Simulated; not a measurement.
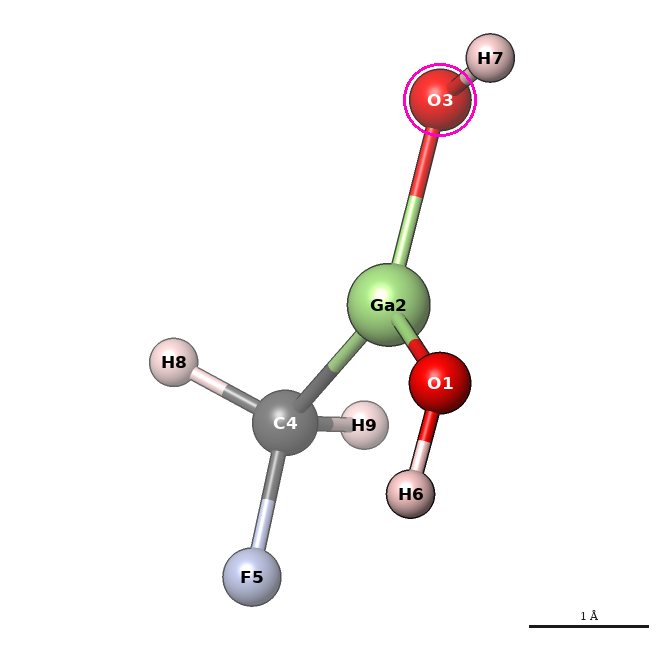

Orthographic view. Depth is shown by fading: the farther an atom, the more it takes the colour of the background. The computed structure is the end point of a PBE-D4/def2-SVP optimisation. No frequency run is at hand to confirm it as a minimum.

### Which atoms are bonded to the circled atom?

The circled atom is O3; it is bonded to Ga2, H7.

### What is the shortest path along bonds from the circled atom to H8?

O3–Ga2–C4–H8, 3 bonds; through space the two are 3.53 Å apart.

### Which two atoms are farthest apart in space?

F5 and H7, 5.11 Å.

### Which atom is farthest from the viewer?

H9, 2.0 Å behind the mean position.

Run time: the calculation behind this (9 atoms in its input) took 22 s on 4 threads of Arm Neoverse V2. The host was shared with other jobs. The program was a development build.
